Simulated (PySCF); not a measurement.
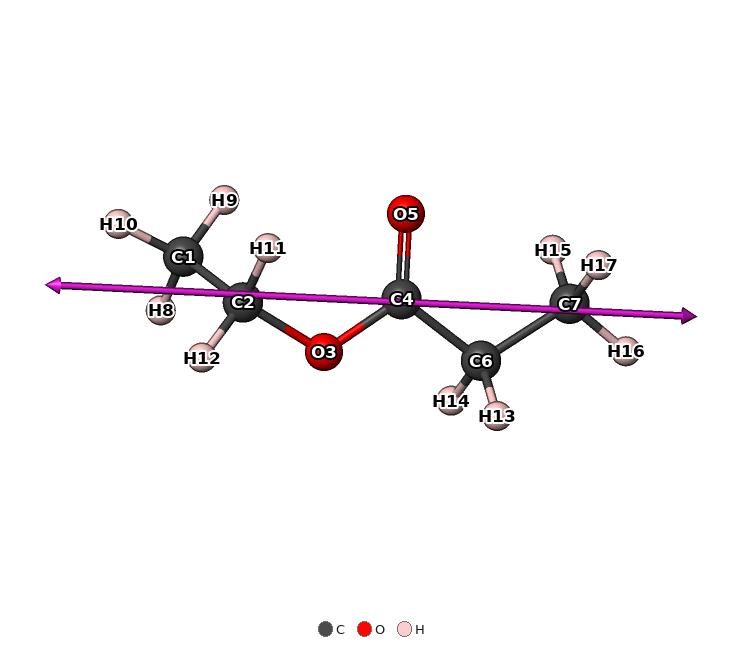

The double arrow shows the direction of the transition dipole to excited singlet state 4 (its length means nothing). Computed geometry: PBE0-D3(BJ)/def2-SVP optimisation. No frequency run is at hand to confirm it as a minimum. Level of theory: TDDFT LDA/def2-SVPD, vertical, gas phase, core orbitals frozen in the response (PySCF 2.14.0).

Question. How is the transition polarised?

Answer. Close to the long direction C1···C7.

Question. Give its energy, strength and character.

Answer. 7.09 eV (175 nm), oscillator strength 0.039, of mixed character, with the largest part HOMO−2 → LUMO (weight 0.40); transition dipole 1.21 D.

The TDDFT LDA/def2-SVPD run behind this (17 atoms in its input) took 1.8 min of wall time on one thread (processor not recorded).
